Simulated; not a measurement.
# What passes: Ag chain with one C atom in line

The transmission of an Ag chain with one C atom in line, at zero bias (PBE). The grey steps count the channels that the perfect lead has open at each energy, the most that could pass. Both spins are treated alike.

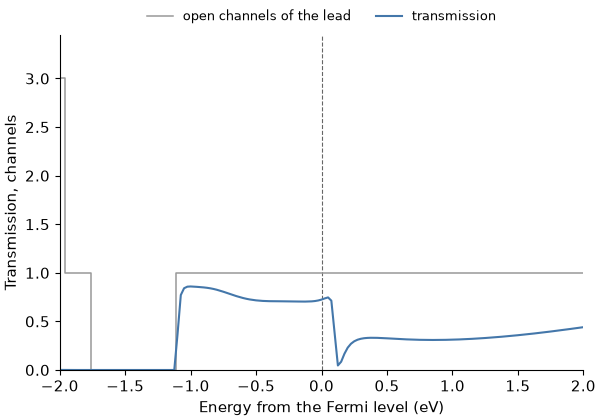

At the Fermi level the lead offers one channel for each spin, of which 0.725 gets through. That makes a conductance of 0.725 G₀ (G₀ = 2e²/h) at low temperature; averaged over the energies that count at 300 K it is 0.709 G₀. The leads are straight, evenly spaced chains, which a free chain of such atoms needn't be. Between the leads the chain isn't straight: an atom stands 0.7 Å off the axis.

Unless a measurement is named, the values are calculated.

Measured cost: 98 s on 4 threads of Arm Neoverse V2, shared host (SCF and transmission, PBE, Ag14C, 15 atoms, k-mesh 1×1×2, cutoff 420 eV).
